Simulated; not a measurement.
## Single-point calculation, with input and output: C2H4F2N2

System: C2H4F2N2.
Method: B2PLYP/cc-pVTZ, RKS.

The geometry comes from this level: GFN2-xTB.

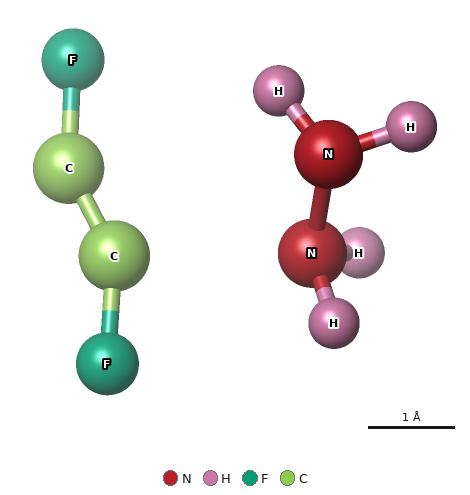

Fig. 1: The structure as given in the input (ball-and-stick view, seen at a tilt). Bond lengths as drawn: C–C 1.21 Å, C–F 1.29 to 1.30 Å, H–N 1.02 Å and N–N 1.42 Å.

The input:
```yaml
crystal:
  periodic: [false, false, false]
  atoms:
    - {symbol: N, position_ang: [0.171160, -1.013430, -0.147360]}
    - {symbol: N, position_ang: [0.058120, -0.462660, -1.454320]}
    - {symbol: H, position_ang: [-0.648920, -1.545510, 0.147750]}
    - {symbol: H, position_ang: [0.985360, -1.620480, -0.124890]}
    - {symbol: H, position_ang: [-0.411260, -1.089250, -2.108670]}
    - {symbol: H, position_ang: [-0.482240, 0.395140, -1.388860]}
    - {symbol: F, position_ang: [-1.225760, 2.439860, 0.580850]}
    - {symbol: C, position_ang: [-0.268760, 1.814520, 1.193920]}
    - {symbol: C, position_ang: [0.436570, 0.840690, 1.334200]}
    - {symbol: F, position_ang: [1.385720, 0.241120, 1.967390]}
basis:
  gaussian:
    orbitals: cc-pVTZ
hamiltonian:
  xc: {name: B2PLYP}
correlation:
  frozen_orbitals: {C: 1, F: 1, H: 0, "N": 1}
```

Run on 1 thread of Intel Xeon @ 2.50GHz (Skylake/Cascade Lake), 189 GiB of memory available, shared host.

Launched with:
```bash
dft run molecule.yaml --threads 1 --pin off --max-ram 2610MiB --events-out events.jsonl --progress --plain --runs-dir runs
```

What the program printed:
```
Functional definition: B2PLYP
  name "B2PLYP"
  parameter a = 0.53
  parameter c = 0.27
  exchange = (1 - a)*b88_x + a*exact_x
  correlation = (1 - c)*lyp_c + c*(mp2_os + mp2_ss)
1413 factors; integrals over basis functions are off by at most 1.0e-3 eV
mean field evaluation 1: about -10529.0426 eV, gradient 4.7e1 eV
mean field evaluation 2: about -10529.2559 eV, gradient 4.7e1 eV
mean field evaluation 4: about -10533.2723 eV, gradient 6.3e0 eV
mean field evaluation 8: about -10533.3552 eV, gradient 9.3e-1 eV
mean field evaluation 16: about -10533.3573 eV, gradient 1.7e-3 eV
mean field -10533.35730067 eV, -387.0937410335 hartree, gradient 6.0e-6 eV, S^2 0.000000; 0 other end points of the search recorded, 0 dependent functions left out
6 core orbitals not correlated: weight in the atoms' cores, before any rotation towards them, 1.000 or more for the frozen orbitals, at most 0.000 for the correlated occupied ones
reference -10533.35744583 eV, -387.0937463683 hartree; 18, 18 occupied and 212, 212 virtual orbitals, 1413 factors
second order -40.99368009 eV of doubles, -0.00000000 eV of singles
Total energy: -10544.42573946 eV, -387.5004986567 hartree
```

Results in brief:

```csv
quantity,value
outcome,converged
total energy,−387.500499 hartree
SCF energy,−387.093746 hartree
basis functions,236
SCF solution under orbital rotations,stable
wall time,29 s
peak memory,0.53 GiB
```
